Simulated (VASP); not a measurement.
## Band-structure calculation, with input and output: CdTe

The run: band-structure calculation of CdTe (P6₃mc, 4 atoms in the cell). Method and program: DFT, PBE, plane waves, PAW (VASP 6.6.1).

The structure was built on a prototype by a generator. The geometry comes from this level: r2SCAN (a point of a series of strains). It belongs to a series of runs on one base structure; here: epitaxial_xy strain +3.0%.

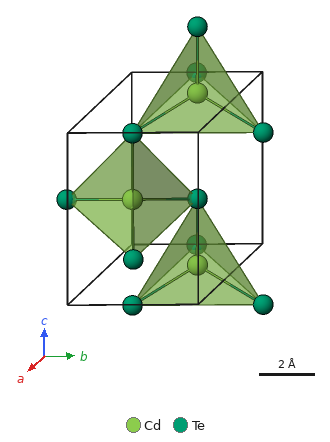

The structure (polyhedral view of the cell of the calculation, seen at an oblique angle; polyhedra are completed across the faces of the cell). An atom can appear more than once, as a periodic image.

Key numbers

- outcome: converged
- space group (tolerance 0.01 Å): P6₃mc (186)
- electrons treated: 36
- free energy: −9.5728 eV
- Fermi energy: 2.063 eV
- band gap: 0.52 eV
- pressure: −0.19 GPa
- largest force (length of the vector): 0.002 eV/Å
- hardware: 1 CPU thread, shared host
- wall time: 77 s
- peak memory: 0.3 GiB

INCAR
```
ENCUT = 520.000000
SIGMA = 0.020000
EDIFF = 1.00e-07
GGA = PE
PREC = Accurate
IBRION = -1
ISIF = 2
ISMEAR = -1
NBANDS = 26
NELM = 120
NSW = 0
LASPH = .TRUE.
LCHARG = .TRUE.
LELF = .TRUE.
LWAVE = .FALSE.
LREAL = .FALSE.
```

KPOINTS
```
KPOINTS created by Atomic Simulation Environment
0
Gamma
6 6 4
0 0 0
```

KPOINTS_OPT
```
special points
6
Reciprocal
0.0000000000 0.0000000000 0.0000000000 1
0.5000000000 0.0000000000 0.0000000000 1
0.3333333333 0.3333333333 0.0000000000 1
0.0000000000 0.0000000000 0.5000000000 1
0.5000000000 0.0000000000 0.5000000000 1
0.3333333333 0.3333333333 0.5000000000 1
```

POSCAR
```
Cd Te
 1.0000000000000000
     4.7731316401881729    0.0000000000000000    0.0000000000000000
    -2.3865658200940865    4.1336532560102421    0.0000000000000000
     0.0000000000000000    0.0000000000000000    7.4184343835000002
 Cd  Te
   2   2
Cartesian
 -0.0000000000000000  2.7557688373401619 -0.0367232930313233
  2.3865658200940865  1.3778844186700809  3.6724938987186770
 -0.0000000000000000  2.7557688373401619  2.8186361868438232
  2.3865658200940865  1.3778844186700809  6.5278533785938242
```

Run as:
```bash
mpirun -np 1 vasp_std
```

OSZICAR
```
N       E                     dE             d eps       ncg     rms          rms(c)
DAV:   1     0.216014578615E+03    0.21601E+03   -0.15866E+04  1092   0.119E+03
DAV:   2     0.552720132221E+00   -0.21546E+03   -0.20893E+03  1214   0.282E+02
DAV:   3    -0.991562579919E+01   -0.10468E+02   -0.10423E+02  1286   0.632E+01
DAV:   4    -0.100545333818E+02   -0.13891E+00   -0.13885E+00  1396   0.626E+00
DAV:   5    -0.100559910078E+02   -0.14576E-02   -0.14576E-02  1258   0.670E-01    0.682E+00
DAV:   6    -0.959861009015E+01    0.45738E+00   -0.89697E-01  1122   0.857E+00    0.571E+00
DAV:   7    -0.957070993126E+01    0.27900E-01   -0.31224E-01  1162   0.271E+00    0.217E+00
DAV:   8    -0.957197393998E+01   -0.12640E-02   -0.24364E-02  1162   0.149E+00    0.729E-01
DAV:   9    -0.957275545951E+01   -0.78152E-03   -0.30991E-03  1182   0.486E-01    0.162E-01
DAV:  10    -0.957270277943E+01    0.52680E-04   -0.45631E-04  1178   0.205E-01    0.776E-02
DAV:  11    -0.957279807398E+01   -0.95295E-04   -0.27877E-04  1258   0.104E-01    0.491E-02
DAV:  12    -0.957279238498E+01    0.56890E-05   -0.20252E-05  1248   0.372E-02    0.356E-02
DAV:  13    -0.957279107734E+01    0.13076E-05   -0.46201E-06  1174   0.884E-03    0.110E-02
DAV:  14    -0.957279278034E+01   -0.17030E-05   -0.50458E-06  1124   0.118E-02    0.937E-03
DAV:  15    -0.957279301043E+01   -0.23010E-06   -0.13932E-07  1068   0.232E-03    0.588E-03
DAV:  16    -0.957279354818E+01   -0.53775E-06   -0.12949E-07   894   0.209E-03    0.514E-03
DAV:  17    -0.957279342495E+01    0.12323E-06   -0.39031E-08   830   0.120E-03    0.220E-03
DAV:  18    -0.957279333909E+01    0.85866E-07   -0.36726E-09   562   0.336E-04
   1 F= -.95727933E+01 E0= -.95727933E+01  d E =-.160565E-07
       N       E                     dE             ncg
DAV:   1     0.148638284674E+04   -0.37101E+04      312
DAV:   2     0.171850677196E+03   -0.13145E+04      348
DAV:   3     0.111158258947E+03   -0.60692E+02      370
DAV:   4     0.110393398914E+03   -0.76486E+00      384
DAV:   5     0.110384722477E+03   -0.86764E-02      360
DAV:   6     0.110384457743E+03   -0.26473E-03      390
DAV:   7     0.110384450731E+03   -0.70125E-05      360
DAV:   8     0.110384450458E+03   -0.27335E-06      302
DAV:   9     0.110384450446E+03   -0.11195E-07      228
```

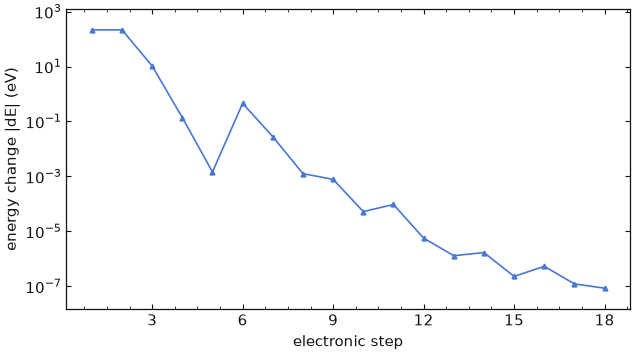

Convergence of the self-consistent field: energy change |dE| against the electronic step. It takes 18 electronic steps. The density is held fixed in the first few steps, and dE rises again when its update begins.

Parts of OUTCAR
```
k-points           NKPTS =     21   k-points in BZ     NKDIM =     21   number of bands    NBANDS=     26

   NELECT =      36.0000    total number of electrons

   dimension x,y,z NGX =    36 NGY =   36 NGZ =   56
   dimension x,y,z NGXF=    72 NGYF=   72 NGZF=  112

  energy-cutoff  :      520.00
  volume of cell :      146.37
      direct lattice vectors                 reciprocal lattice vectors
     4.773131640  0.000000000  0.000000000     0.209506059  0.120958380  0.000000000
    -2.386565820  4.133653256  0.000000000     0.000000000  0.241916759  0.000000000
     0.000000000  0.000000000  7.418434384     0.000000000  0.000000000  0.134799332

 k-points in reciprocal lattice and weights: KPOINTS created by Atomic Simulation Env
   0.00000000  0.00000000  0.00000000       0.007
   0.16666667  0.00000000  0.00000000       0.042
   0.33333333  0.00000000  0.00000000       0.042
   0.50000000  0.00000000  0.00000000       0.021
   0.16666667  0.16666667  0.00000000       0.042
   0.33333333  0.16666667  0.00000000       0.083
   0.33333333  0.33333333  0.00000000       0.014
   0.00000000  0.00000000  0.25000000       0.014
   0.16666667  0.00000000  0.25000000       0.083
   0.33333333  0.00000000  0.25000000       0.083
   0.50000000  0.00000000  0.25000000       0.042
   0.16666667  0.16666667  0.25000000       0.083
   0.33333333  0.16666667  0.25000000       0.167
   0.33333333  0.33333333  0.25000000       0.028
   0.00000000  0.00000000  0.50000000       0.007
   0.16666667  0.00000000  0.50000000       0.042
   0.33333333  0.00000000  0.50000000       0.042
   0.50000000  0.00000000  0.50000000       0.021
   0.16666667  0.16666667  0.50000000       0.042
   0.33333333  0.16666667  0.50000000       0.083
   0.33333333  0.33333333  0.50000000       0.014

 E-fermi :   2.0628

 k-point     1 :       0.0000    0.0000    0.0000
  band No.  band energies     occupation
      1      -9.0655      2.00000
      2      -8.7033      2.00000
      3      -6.3395      2.00000
      4      -6.3388      2.00000
      5      -6.3388      2.00000
      6      -6.3020      2.00000
      7      -6.3020      2.00000
      8      -6.1553      2.00000
      9      -6.1553      2.00000
     10      -6.1219      2.00000
     11      -6.1219      2.00000
     12      -5.7797      2.00000
     13      -2.2091      2.00000
     14       0.8913      2.00000
     15       0.8913      2.00000
     16       1.6668      2.00000
     17       1.6668      2.00000
     18       1.8008      2.00000
     19       2.3248      0.00000
     20       2.9327      0.00000
     21       6.1494      0.00000
     22       6.1494      0.00000
     23       6.9047      0.00000
     24       7.3295      0.00000
     25       7.3295      0.00000
     26       8.9066      0.00000

 k-point     2 :       0.1667    0.0000    0.0000
  band No.  band energies     occupation
      1      -8.9929      2.00000
      2      -8.6766      2.00000
      3      -6.3291      2.00000
      4      -6.3238      2.00000
      5      -6.2864      2.00000
      6      -6.2823      2.00000
      7      -6.2756      2.00000
      8      -6.1613      2.00000
      9      -6.1557      2.00000
     10      -6.1309      2.00000
     11      -6.1191      2.00000
     12      -5.7425      2.00000
     13      -2.1156      2.00000
     14      -0.0496      2.00000
     15       0.3076      2.00000
     16       0.6113      2.00000
     17       1.4984      2.00000
     18       1.5782      2.00000
     19       3.5420      0.00000
     20       3.8395      0.00000
     21       5.8780      0.00000
     22       6.5117      0.00000
     23       6.8970      0.00000
     24       7.4003      0.00000
     25       7.9533      0.00000
     26       8.2930      0.00000

 k-point     3 :       0.3333    0.0000    0.0000
  band No.  band energies     occupation
      1      -8.8357      2.00000
      2      -8.6349      2.00000
      3      -6.3065      2.00000
      4      -6.2979      2.00000
      5      -6.2445      2.00000
      6      -6.2437      2.00000
      7      -6.1810      2.00000
      8      -6.1537      2.00000
      9      -6.1490      2.00000
     10      -6.1137      2.00000
     11      -6.0732      2.00000
     12      -5.6781      2.00000
     13      -2.1143      2.00000
     14      -1.1240      2.00000
     15      -0.7038      2.00000
     16       0.1615      2.00000
     17       0.9869      2.00000
     18       1.1685      2.00000
     19       4.0625      0.00000
     20       4.3171      0.00000
     21       6.2172      0.00000
     22       6.9273      0.00000
     23       6.9359      0.00000
     24       8.2233      0.00000
     25       8.6236      0.00000
     26       8.7510      0.00000

 k-point     4 :       0.5000    0.0000    0.0000
  band No.  band energies     occupation
      1      -8.7422      2.00000
      2      -8.6293      2.00000
      3      -6.2974      2.00000
      4      -6.2879      2.00000
      5      -6.2253      2.00000
      6      -6.2217      2.00000
      7      -6.1889      2.00000
      8      -6.1571      2.00000
      9      -6.1409      2.00000
     10      -6.1107      2.00000
     11      -5.8755      2.00000
     12      -5.7108      2.00000
     13      -2.2571      2.00000
     14      -1.7268      2.00000
     15      -0.6278      2.00000
     16      -0.0306      2.00000
     17       0.5514      2.00000
     18       1.0140      2.00000
     19       4.0027      0.00000
     20       4.3856      0.00000
     21       6.0654      0.00000
     22       6.9777      0.00000
     23       7.5164      0.00000
     24       8.2231      0.00000
     25       9.1091      0.00000
     26       9.9983      0.00000

 k-point     5 :       0.1667    0.1667    0.0000
  band No.  band energies     occupation
      1      -8.8773      2.00000
      2      -8.6432      2.00000
      3      -6.3082      2.00000
      4      -6.3055      2.00000
      5      -6.2599      2.00000
      6      -6.2541      2.00000
      7      -6.1723      2.00000
      8      -6.1578      2.00000
      9      -6.1514      2.00000
     10      -6.1405      2.00000
     11      -6.1062      2.00000
     12      -5.6870      2.00000
     13      -2.0556      2.00000
     14      -0.7562      2.00000
     15      -0.5612      2.00000
     16       0.0725      2.00000
     17       1.0515      2.00000
     18       1.1898      2.00000
     19       4.4160      0.00000
     20       4.6383      0.00000
     21       5.9464      0.00000
     22       6.3597      0.00000
     23       7.2003      0.00000
     24       7.2710      0.00000
     25       8.5681      0.00000
     26       8.8017      0.00000

 [... the levels of 15 k-points are left out ...]

 k-point    21 :       0.3333    0.3333    0.5000
  band No.  band energies     occupation
      1      -8.6503      2.00000
      2      -8.6503      2.00000
      3      -6.2719      2.00000
      4      -6.2719      2.00000
      5      -6.2504      2.00000
      6      -6.2504      2.00000
      7      -6.1542      2.00000
      8      -6.1542      2.00000
      9      -6.1490      2.00000
     10      -6.1490      2.00000
     11      -5.7374      2.00000
     12      -5.7374      2.00000
     13      -2.2478      2.00000
     14      -2.2478      2.00000
     15      -0.4611      2.00000
     16      -0.4611      2.00000
     17       0.8829      2.00000
     18       0.8829      2.00000
     19       4.7634      0.00000
     20       4.7634      0.00000
     21       6.8872      0.00000
     22       6.8872      0.00000
     23       7.0457      0.00000
     24       7.0457      0.00000
     25       8.5966      0.00000
     26       8.5966      0.00000

  Total       -0.7641981     -0.7641981      1.0130989      0.0000000      0.0000000      0.0000000
  in kB       -8.3650171     -8.3650171     11.0895186      0.0000000      0.0000000      0.0000000
  external PRESSURE =      -1.8801719 kB  Pullay stress =       0.0000000 kB

 POSITION                                       TOTAL-FORCE (eV/Angst)
 -----------------------------------------------------------------------------------
      0.00000      2.75577      7.38171        -0.000000     -0.000000     -0.002033
      2.38657      1.37788      3.67249         0.000000      0.000000     -0.002033
      0.00000      2.75577      2.81864         0.000000     -0.000000      0.002033
      2.38657      1.37788      6.52785        -0.000000     -0.000000      0.002033
 -----------------------------------------------------------------------------------
    total drift:                                0.000000      0.000000      0.000377

  FREE ENERGIE OF THE ION-ELECTRON SYSTEM (eV)
  ---------------------------------------------------
  free  energy   TOTEN  =        -9.5727933391 eV

  energy  without entropy=       -9.5727933230  energy(sigma->0) =       -9.57279333
```

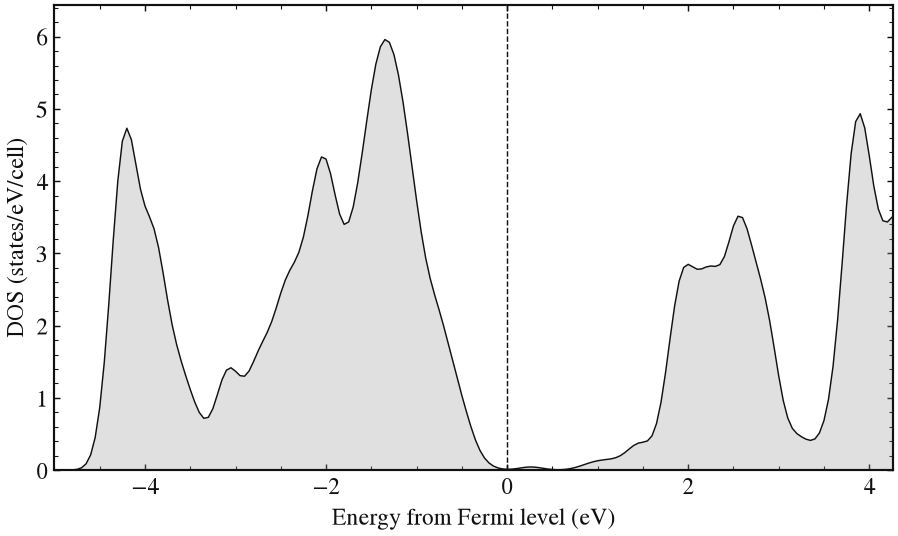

Density of states (the curve is built from the levels of the k mesh with Gaussians 0.3 eV wide, which also blur the band edges), with energies from the Fermi level. Small ripples come from the finite k-point mesh.

Hardware used: one MPI rank of Intel Xeon Platinum 8488C. The machine was shared with other jobs.
